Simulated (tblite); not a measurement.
## C2H6F3PSi2: geometry relaxation

C2H6F3PSi2, computed with GFN2-xTB geometry optimisation, gas phase (tblite 0.8.0).

It belongs to a series of runs on one base structure; here: H on Si replaced by CF=CF2.

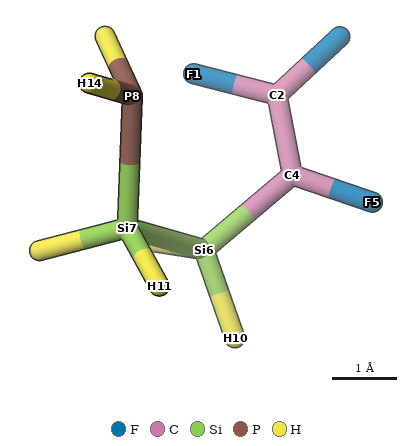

The structure as given in the input (stick view, seen at a tilt; atoms are numbered from 1 in the order of the input).

**Input**
```
{"job": {"kind": "relax", "xc": "GFN2-xTB", "basis": "xTB"}, "charge": 0, "multiplicity": 1}
F     -0.515500    -0.603600     1.974900
C     -1.514000     0.254300     1.562700
F     -2.173200     1.052600     2.455400
C     -1.785400     0.263100     0.260500
F     -2.756900     1.068900    -0.241500
Si    -0.852100    -0.851300    -0.871700
Si     1.253600    -0.159400    -1.217300
P      2.049500     1.025700     0.467700
H     -0.846300    -2.202100    -0.289300
H     -1.507100    -0.928200    -2.201000
H      1.247900     0.615400    -2.464800
H      2.038200    -1.416600    -1.382400
H      2.001600     0.304700     1.728300
H      3.358900     1.576000     0.196300
```

The first line tells a small driver script what to run in tblite; the rest is the geometry in Å.

Hardware: 1 CPU thread, shared host.

Launched with:
```bash
OMP_NUM_THREADS=1 python <driver script> task.json out
```

**What the program printed**
```
step      E/eV     max force
  0    -746.26053    1.876
  1    -746.51546    1.505
  2    -746.86672    1.334
  3    -747.03932    1.212
  4    -747.18885    0.772
  5    -747.22065    0.950
  6    -747.24652    0.391
  7    -747.26522    0.392
  8    -747.28859    0.356
  9    -747.30183    0.300
 10    -747.31382    0.245
 11    -747.32478    0.311
 12    -747.33743    0.401
 13    -747.34854    0.302
 14    -747.35539    0.192
 15    -747.35882    0.172
 16    -747.36068    0.113
 17    -747.36189    0.092
 18    -747.36296    0.091
 19    -747.36385    0.099
 20    -747.36459    0.109
 21    -747.36528    0.097
 22    -747.36584    0.063
 23    -747.36625    0.052
 24    -747.36657    0.053
 25    -747.36685    0.058
 26    -747.36713    0.043
 27    -747.36745    0.051
 28    -747.36778    0.043
 29    -747.36804    0.050
 30    -747.36822    0.043
 31    -747.36833    0.028
 32    -747.36842    0.030
 33    -747.36850    0.028
 34    -747.36859    0.037
 35    -747.36870    0.035
 36    -747.36881    0.031
 37    -747.36892    0.038
 38    -747.36902    0.032
 39    -747.36909    0.021
 40    -747.36913    0.014
 41    -747.36916    0.015
 42    -747.36921    0.020
 43    -747.36927    0.023
 44    -747.36933    0.020
 45    -747.36937    0.014
 46    -747.36940    0.014
 47    -747.36942    0.013
 48    -747.36946    0.018
 49    -747.36950    0.021
 50    -747.36953    0.014
 51    -747.36955    0.009
```

**Trajectory as extended XYZ (Å, eV, eV/Å), 8 of the 52 frames kept, from step=0 to step=51**
```
14
Properties=species:S:1:pos:R:3:forces:R:3 step=0 energy=-746.26053
F    -0.5155   -0.6036    1.9749   -1.3120   1.3120   0.2750
C    -1.5140    0.2543    1.5627   -0.3310   0.3240  -0.0960
F    -2.1732    1.0526    2.4554    1.2910  -1.2640  -0.3210
C    -1.7854    0.2631    0.2605   -0.8350   0.5400   0.5520
F    -2.7569    1.0689   -0.2415    0.4620  -0.2920   0.3840
Si   -0.8521   -0.8513   -0.8717   -0.2230  -1.2290  -0.9870
Si    1.2536   -0.1594   -1.2173    1.4920  -0.4460   0.0290
P     2.0495    1.0257    0.4677   -0.5040   1.4300   0.6920
H    -0.8463   -2.2021   -0.2893   -0.2230   0.1280   0.0050
H    -1.5071   -0.9282   -2.2010   -0.1420   0.0620   0.4600
H     1.2479    0.6154   -2.4648    0.3220   0.0820   0.1550
H     2.0382   -1.4166   -1.3824   -0.0780   0.2880  -0.2620
H     2.0016    0.3047    1.7283    0.8070   0.2810  -1.3780
H     3.3589    1.5760    0.1963   -0.7270  -1.2160   0.4940
14
Properties=species:S:1:pos:R:3:forces:R:3 step=7 energy=-747.26522
F    -0.5874   -0.5209    2.0430   -0.1080   0.0690  -0.0870
C    -1.5419    0.2721    1.5346   -0.0530   0.0320   0.0070
F    -2.0881    0.9940    2.5080    0.0460  -0.0500  -0.1650
C    -1.8213    0.2407    0.2388    0.0170   0.0680   0.1720
F    -2.7667    1.0793   -0.2459    0.2010  -0.2410   0.0570
Si   -0.8241   -0.9050   -0.9198   -0.3610  -0.1270   0.0340
Si    1.3416   -0.1584   -1.1672    0.1540  -0.1280  -0.0510
P     1.9139    1.2402    0.5029    0.0430  -0.0100   0.0160
H    -0.9021   -2.2282   -0.2756   -0.1110   0.1230  -0.0890
H    -1.5777   -0.9282   -2.1835   -0.0170  -0.0090   0.2190
H     1.3401    0.6234   -2.4155    0.2480   0.0400   0.0990
H     2.1052   -1.4083   -1.4279    0.1020   0.3670   0.0910
H     2.1335    0.3210    1.5202   -0.0870  -0.0430  -0.1740
H     3.2743    1.3778    0.2658   -0.0750  -0.0910  -0.1300
14
Properties=species:S:1:pos:R:3:forces:R:3 step=15 energy=-747.35882
F    -0.6018   -0.5136    2.0674    0.0520  -0.0290   0.0260
C    -1.5443    0.2795    1.5478    0.0240  -0.0210   0.0290
F    -2.0892    1.0140    2.5055   -0.0470   0.0460  -0.0510
C    -1.8068    0.2272    0.2533   -0.0240   0.0310   0.0600
F    -2.7553    1.0352   -0.2582    0.0110   0.0000  -0.0050
Si   -0.8470   -0.9316   -0.9134   -0.0940  -0.0310  -0.0100
Si    1.3218   -0.1479   -1.1678    0.1560   0.0080  -0.0730
P     1.8993    1.2486    0.4887   -0.0150   0.0070   0.0480
H    -0.9870   -2.2479   -0.2829    0.0230  -0.0140  -0.0080
H    -1.6597   -0.9263   -2.1283   -0.0190   0.0080  -0.0160
H     1.4956    0.6652   -2.3752   -0.0410   0.0550  -0.0810
H     2.2393   -1.2803   -1.3732    0.0100  -0.0080   0.0770
H     2.0868    0.2656    1.4420    0.0290   0.0090  -0.0020
H     3.2475    1.3119    0.1723   -0.0650  -0.0620   0.0080
14
Properties=species:S:1:pos:R:3:forces:R:3 step=22 energy=-747.36584
F    -0.5990   -0.5091    2.0823    0.0160  -0.0010   0.0540
C    -1.5405    0.2784    1.5536    0.0230  -0.0040   0.0180
F    -2.0971    1.0265    2.4944    0.0020   0.0030  -0.0110
C    -1.8009    0.2204    0.2593   -0.0140   0.0290   0.0110
F    -2.7477    1.0321   -0.2496   -0.0130   0.0110  -0.0250
Si   -0.8496   -0.9326   -0.9194    0.0220  -0.0200  -0.0450
Si    1.3299   -0.1407   -1.1884    0.0150  -0.0160   0.0060
P     1.8876    1.2422    0.4928   -0.0040  -0.0140  -0.0050
H    -0.9839   -2.2517   -0.2902    0.0290   0.0070  -0.0210
H    -1.6751   -0.9229   -2.1275   -0.0020   0.0050   0.0070
H     1.4942    0.6825   -2.3974   -0.0140  -0.0410   0.0200
H     2.2615   -1.2736   -1.3394   -0.0340   0.0530   0.0050
H     2.0885    0.2573    1.4418   -0.0150  -0.0090  -0.0240
H     3.2314    1.2907    0.1657   -0.0120  -0.0010   0.0110
14
Properties=species:S:1:pos:R:3:forces:R:3 step=29 energy=-747.36804
F    -0.5977   -0.5005    2.1087    0.0010   0.0010  -0.0260
C    -1.5319    0.2799    1.5579   -0.0110   0.0140   0.0270
F    -2.0993    1.0357    2.4865   -0.0070   0.0210   0.0060
C    -1.7900    0.2184    0.2626   -0.0090  -0.0050   0.0170
F    -2.7387    1.0287   -0.2482    0.0120   0.0040   0.0100
Si   -0.8504   -0.9302   -0.9287    0.0370  -0.0240  -0.0240
Si    1.3266   -0.1372   -1.1894   -0.0210  -0.0180  -0.0110
P     1.8783    1.2381    0.4949   -0.0050   0.0200   0.0190
H    -0.9635   -2.2532   -0.3067    0.0040  -0.0120  -0.0070
H    -1.6857   -0.9181   -2.1297    0.0000   0.0070   0.0100
H     1.4862    0.6713   -2.4051    0.0050   0.0030  -0.0120
H     2.2669   -1.2591   -1.3252    0.0020  -0.0120  -0.0120
H     2.0774    0.2421    1.4317   -0.0160  -0.0100  -0.0040
H     3.2212    1.2837    0.1683    0.0080   0.0110   0.0090
14
Properties=species:S:1:pos:R:3:forces:R:3 step=36 energy=-747.36881
F    -0.5970   -0.4953    2.1147   -0.0050   0.0000   0.0180
C    -1.5318    0.2838    1.5630    0.0140  -0.0050   0.0010
F    -2.0991    1.0469    2.4863    0.0170  -0.0100  -0.0140
C    -1.7872    0.2132    0.2675   -0.0010   0.0100  -0.0030
F    -2.7303    1.0283   -0.2465   -0.0060  -0.0050  -0.0120
Si   -0.8469   -0.9341   -0.9299    0.0030   0.0150   0.0150
Si    1.3279   -0.1359   -1.1926   -0.0290  -0.0100  -0.0070
P     1.8720    1.2380    0.4961   -0.0090   0.0050   0.0020
H    -0.9539   -2.2621   -0.3176   -0.0030  -0.0030   0.0000
H    -1.6899   -0.9126   -2.1256    0.0050   0.0010   0.0060
H     1.4866    0.6669   -2.4115    0.0060   0.0140  -0.0150
H     2.2679   -1.2575   -1.3275    0.0130  -0.0190  -0.0090
H     2.0642    0.2329    1.4245   -0.0060   0.0000   0.0070
H     3.2169    1.2870    0.1770    0.0030   0.0050   0.0100
14
Properties=species:S:1:pos:R:3:forces:R:3 step=44 energy=-747.36933
F    -0.5984   -0.4945    2.1256    0.0000   0.0090  -0.0020
C    -1.5262    0.2873    1.5660   -0.0010  -0.0060   0.0010
F    -2.0923    1.0570    2.4843    0.0080  -0.0050  -0.0080
C    -1.7812    0.2121    0.2705   -0.0020  -0.0080   0.0000
F    -2.7256    1.0231   -0.2484    0.0110   0.0040   0.0050
Si   -0.8443   -0.9364   -0.9278    0.0080   0.0160   0.0030
Si    1.3288   -0.1383   -1.2018   -0.0020   0.0110   0.0170
P     1.8616    1.2353    0.4939   -0.0070  -0.0100  -0.0100
H    -0.9510   -2.2675   -0.3235   -0.0030  -0.0050   0.0120
H    -1.6913   -0.9078   -2.1193   -0.0070  -0.0030  -0.0140
H     1.4908    0.6687   -2.4184   -0.0010   0.0030  -0.0030
H     2.2696   -1.2601   -1.3371    0.0070  -0.0060  -0.0070
H     2.0485    0.2288    1.4221   -0.0070   0.0020   0.0060
H     3.2102    1.2916    0.1917   -0.0040  -0.0010  -0.0010
14
Properties=species:S:1:pos:R:3:forces:R:3 step=51 energy=-747.36955
F    -0.5957   -0.4935    2.1308    0.0000  -0.0030  -0.0060
C    -1.5222    0.2862    1.5670    0.0050   0.0060  -0.0040
F    -2.0868    1.0617    2.4812    0.0000  -0.0030   0.0030
C    -1.7776    0.2089    0.2717    0.0050   0.0060  -0.0020
F    -2.7190    1.0236   -0.2469    0.0010   0.0050   0.0020
Si   -0.8426   -0.9368   -0.9300   -0.0030  -0.0040   0.0040
Si    1.3307   -0.1400   -1.2048   -0.0010   0.0010  -0.0020
P     1.8535    1.2331    0.4928   -0.0020   0.0000  -0.0010
H    -0.9517   -2.2655   -0.3198    0.0020  -0.0060   0.0000
H    -1.6918   -0.9083   -2.1209    0.0020  -0.0040   0.0000
H     1.4918    0.6705   -2.4197   -0.0020   0.0010   0.0020
H     2.2717   -1.2618   -1.3469    0.0000   0.0040   0.0020
H     2.0354    0.2291    1.4249   -0.0030   0.0010   0.0000
H     3.2035    1.2923    0.1984   -0.0020  -0.0040   0.0020
```

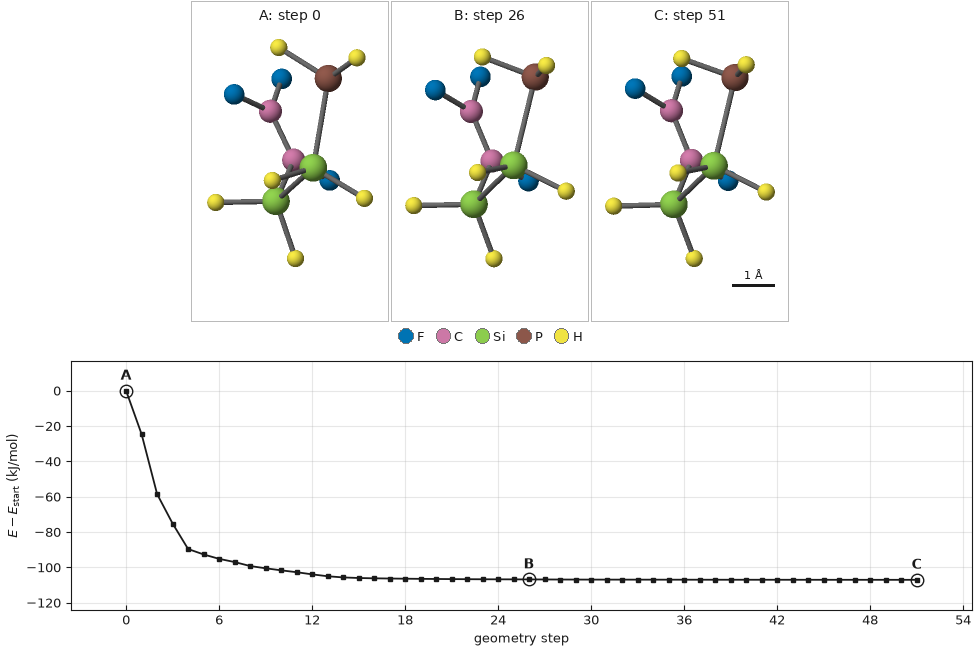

Frames of the relaxation (ball-and-stick view, seen at an oblique angle) above the curves, on which the letters mark them (steps are counted from 0).

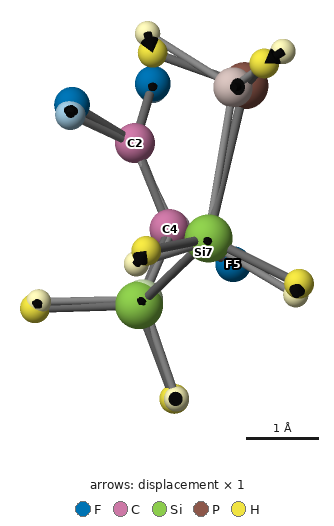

Start (faint) and end (solid) with the displacements as black arrows, at true length (ball-and-stick view, seen at an oblique angle). The two geometries are laid on each other by the best rigid fit. The atom that moves furthest after the best rigid fit is H14 (0.32 Å). Largest moves by element: H 0.32 Å, P 0.29 Å, F 0.21 Å, Si 0.10 Å, C 0.06 Å. Among the contacts that change: Si6–Si7 2.243 → 2.331 Å, P8–H13 1.453 → 1.382 Å, C4–Si6 1.843 → 1.906 Å, F1–C2 1.379 → 1.336 Å. Among the angles that change: H13–P8–H14 112.4° → 92.6°, Si7–P8–H14 112.8° → 95.3°, Si7–P8–H13 112.6° → 95.5°. The energy falls by 107.0 kJ/mol in 51 geometry steps. Largest force component: 1.5 eV/Å at the start, 0.006 eV/Å at the end. (Atoms are counted from 1 in the order of the input.)

**Summary**

```json
{"quantity": "outcome", "value": "converged"}
{"quantity": "total energy", "value": "−747.3696 eV"}
{"quantity": "wall time", "value": "1.5 s"}
{"quantity": "peak memory", "value": "0.18 GiB"}
```

Hardware used: one thread of Intel Xeon at 2.5 GHz. The machine was shared with other jobs.
